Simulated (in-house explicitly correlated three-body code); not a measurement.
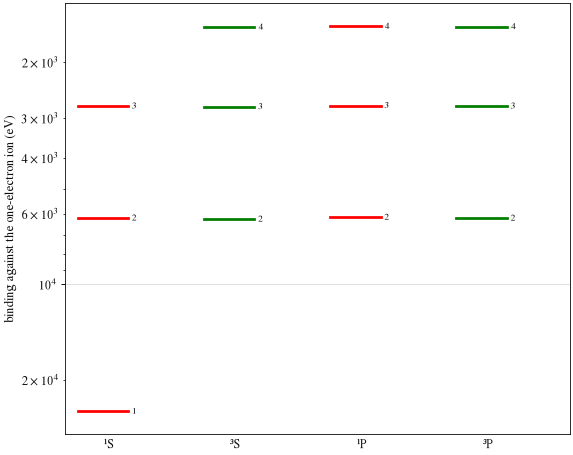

Two electrons around a point charge Z = 43.579. Computed variationally in 260 exponentially correlated functions with an in-house code, non-relativistic, converged to about 10⁻⁸ of the energy. The plot shows the bound S and P states that converged, by term and principal number n, on a logarithmic scale of binding.

**How do singlets and triplets lie?**

The ground state is bound by 25.10 keV. The n = 2 states drawn run, from the deepest, 2 ³S (6238 eV), 2 ³P (6194 eV), 2 ¹S (6188 eV), 2 ¹P (6156 eV). Exchange puts 2 ³S below 2 ¹S by 50.2 eV and 2 ³P below 2 ¹P by 38.2 eV. Quantum defects n − (Z − 1)/√(2 E(binding)): 2 ³S 0.011, 2 ³P 0.004, 2 ¹S 0.003, 2 ¹P −0.002.

Time and hardware: the run behind this needed 19 s (wall time) on one thread of AMD EPYC 9R14 (Zen 4). The host was shared, so the time is rough.
